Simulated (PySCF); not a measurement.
**Excited-state calculation, with input and output: C$_{2}$H$_{9}$FSi$_{2}$**

C$_{2}$H$_{9}$FSi$_{2}$, computed with TDA PW91/pcSseg-1, vertical, gas phase, core orbitals frozen in the response (PySCF 2.14.0).

The geometry comes from this level: GFN2-xTB. It belongs to a series of runs on one base structure; here: PW91/pcSseg-1; 6 states, TDA; grid level 3; aux def2-qzvpp-jkfit.

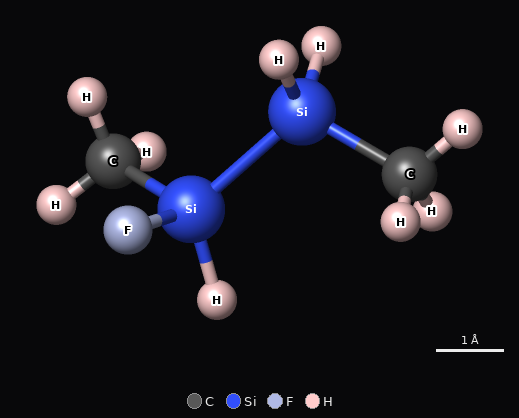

Figure 1. The structure (ball-and-stick view, seen at a tilt).

Input
```
{"job": {"kind": "uv", "xc": "PW91", "basis": "pcSseg-1", "nstates": 6, "ntriplets": 2, "tda": true, "scf": {"aux": "def2-qzvpp-jkfit"}, "grid": 3}, "charge": 0, "multiplicity": 1}
C     -2.490731     0.041788    -0.418055
Si    -0.956910    -0.513446     0.556745
Si     0.897644     0.713907    -0.074154
C      2.512412    -0.281907    -0.060275
F      1.125853     1.891610     1.022953
H     -2.725794     1.084890    -0.224169
H     -3.363561    -0.545817    -0.148995
H     -2.341320    -0.066480    -1.489041
H     -1.273778    -0.408300     1.989968
H     -0.754894    -1.948943     0.293062
H      0.823234     1.498762    -1.309868
H      2.524422    -1.036531    -0.840632
H      2.647608    -0.791940     0.890182
H      3.375137     0.361933    -0.209886
```

The first line tells a small driver script what to run in PySCF; the rest is the geometry in Å.

Run on 1 CPU thread, shared host.

Command:
```bash
OMP_NUM_THREADS=1 python <driver script> task.json out
```

Output
```
final grid: 169136 points
cycle   1  E = -760.2432818560  dE =  7.845e-02  |g| = 8.281e-01  |ddm| = 3.233e+00
cycle   2  E = -759.8922553244  dE =  3.510e-01  |g| = 1.582e+00  |ddm| = 2.348e+00
cycle   3  E = -760.3797348577  dE = -4.875e-01  |g| = 2.070e-01  |ddm| = 1.798e+00
cycle   4  E = -760.3876836400  dE = -7.949e-03  |g| = 5.808e-02  |ddm| = 2.244e-01
cycle   5  E = -760.3884408544  dE = -7.572e-04  |g| = 9.578e-03  |ddm| = 6.198e-02
cycle   6  E = -760.3884728984  dE = -3.204e-05  |g| = 3.340e-03  |ddm| = 1.783e-02
cycle   7  E = -760.3884756089  dE = -2.710e-06  |g| = 7.784e-04  |ddm| = 4.516e-03
cycle   8  E = -760.3884757215  dE = -1.126e-07  |g| = 3.391e-04  |ddm| = 9.231e-04
cycle   9  E = -760.3884757505  dE = -2.900e-08  |g| = 4.798e-05  |ddm| = 3.843e-04
cycle  10  E = -760.3884757512  dE = -7.319e-10  |g| = 1.053e-05  |ddm| = 7.861e-05
converged SCF energy = -760.3884757512

Static polarisability (au): isotropic 74.214, principal 62.132 71.853 88.656

Singlet excitations
state   eV       nm        f      main configurations
  1   6.0008    206.6   0.02163   H->L 0.94
  2   6.5457    189.4   0.01637   H-1->L 0.69, H->L+1 0.24
  3   6.5735    188.6   0.04559   H->L+1 0.64, H-1->L 0.26
  4   6.9979    177.2   0.02396   H-2->L 0.82
  5   7.0891    174.9   0.06180   H-1->L+1 0.94
  6   7.3647    168.3   0.04815   H-3->L 0.81

Triplet excitations (Tamm-Dancoff, eV): 5.3077 5.8011
```

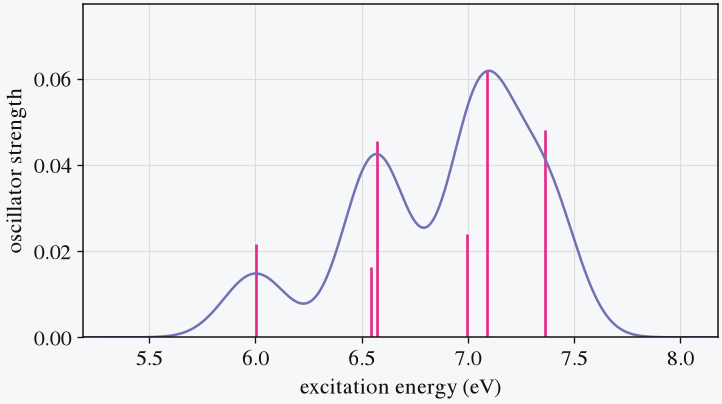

Figure 2. Computed excitations as sticks (degenerate states added up, dark ones marked on the axis), with a Gaussian envelope of 0.35 eV full width at half maximum, scaled to the tallest. Of the 6 states the lowest lies at 6.00 eV (f = 0.022); the strongest line is at 7.09 eV, or 175 nm (f = 0.062).

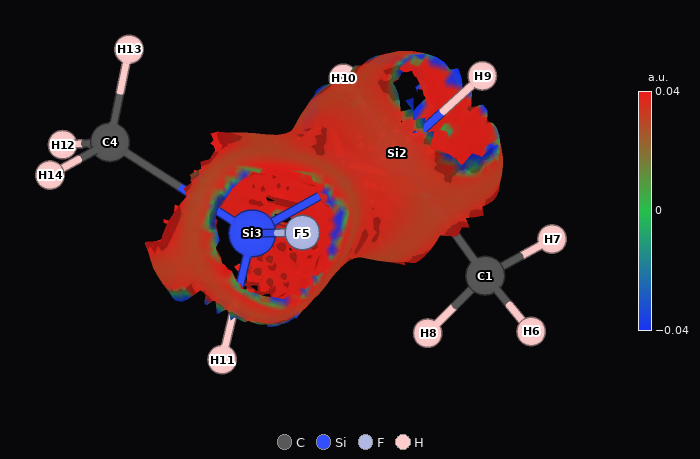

Figure 3. Non-covalent interaction (NCI) plot: the surface where the reduced density gradient is 0.6, for densities under 0.05 a.u., coloured by sign(λ₂)ρ; seen at a tilt.

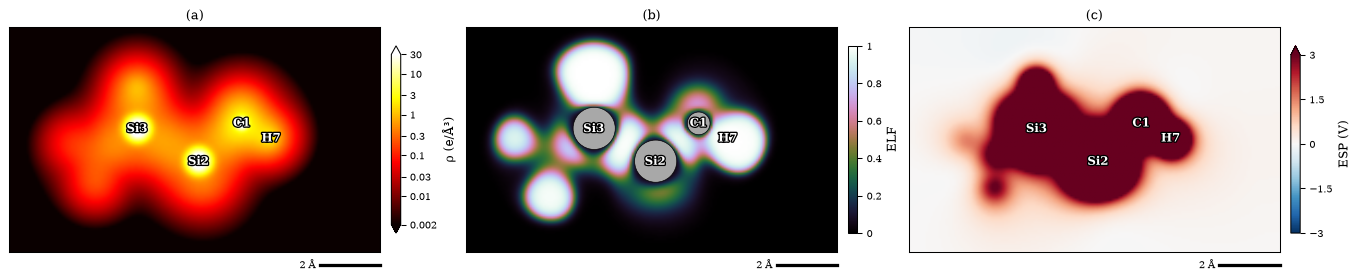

Figure 4. (a) total electron density; (b) electron localisation function; (c) electrostatic potential on the plane of atoms C1, Si2 and Si3. Grey discs, where drawn, cover atomic cores. Atoms in the plane: C, Si and H. The potential has no marked negative region in this plane.

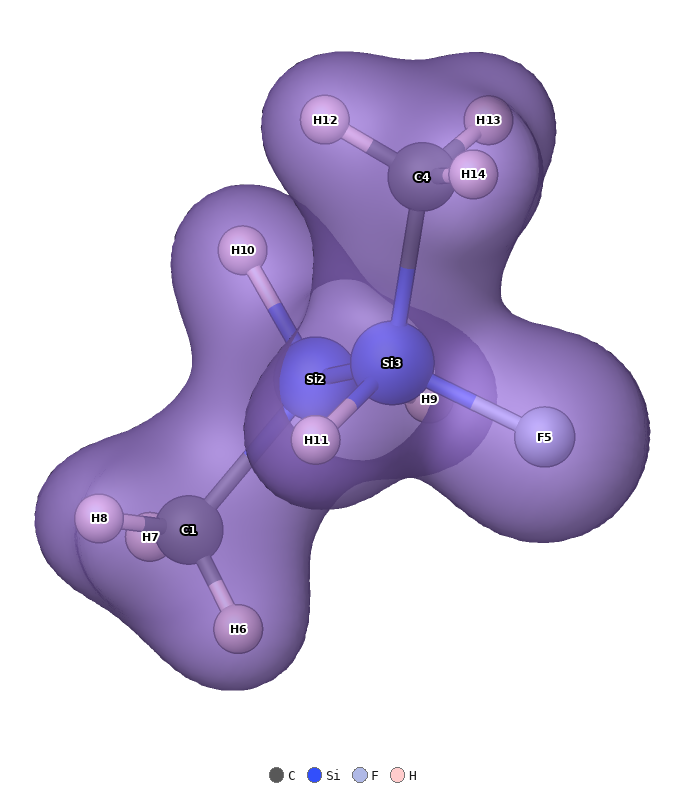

Figure 5. Isosurface of the total electron density at 0.2 e/Å³ (purple), seen at an oblique angle. At this value the surface is in one piece. On the grid the lowest density along these lines, outside the cores, is 0.87 e/Å³ (Si–F, 1.63 Å), 0.78 e/Å³ (C–Si, 1.90 Å), 0.67 e/Å³ (Si–Si, 2.31 Å) and 1.8 e/Å³ (C–H, 1.09 Å).

Summary

| quantity | value |
| --- | --- |
| outcome | converged |
| total energy | −760.388476 hartree |
| HOMO | −6.96 eV |
| LUMO | −1.29 eV |
| dipole moment | 1.76 D |
| mean polarisability | 74.21 a.u. |
| lowest singlet excitation | 6.00 eV |
| wall time | 23 s |
| peak memory | 0.5 GiB |

Notes

Settings chosen away from the usual ones: PW91/pcSseg-1; 6 states, TDA; grid level 3; aux def2-qzvpp-jkfit.

Hardware used: one thread of Intel Xeon Platinum 8488C. The machine was shared with other jobs.
